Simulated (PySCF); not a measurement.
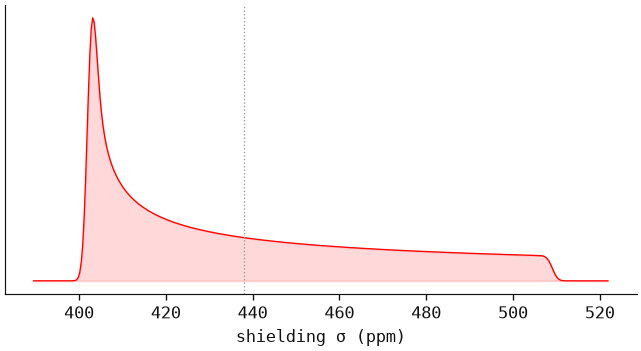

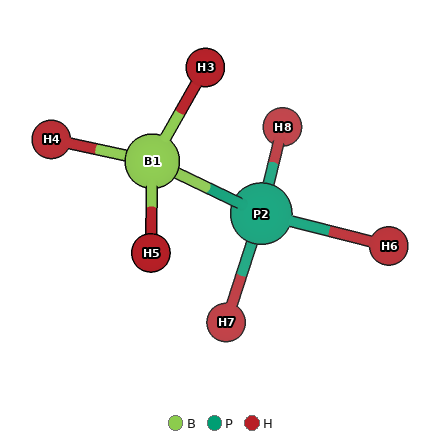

Static powder pattern (³¹P) from GIAO shielding tensors of BPH₆, SMILES [BH3-][PH3+], PBE0/pcSseg-2 with PySCF, at a PBE0-D3(BJ)/def2-SVP geometry (no frequency check); absolute shielding, one fixed geometry of the isolated molecule without any motion, no dipolar terms. The dotted line is the isotropic value; skew is 3(σiso − σ22)/span.

Question: The pattern belongs to P2. Give the principal values, span and skew.

Answer: P2: σ11, σ22, σ33 = 402, 403, 509 ppm, isotropic 438, span 107 ppm, skew 1.00.

The PBE0/pcSseg-2 NMR shielding run behind this (8 atoms in its input) took 5.8 s of wall time on one thread of Arm Neoverse V1, with a peak memory of 0.65 GiB. The host was shared with other jobs.
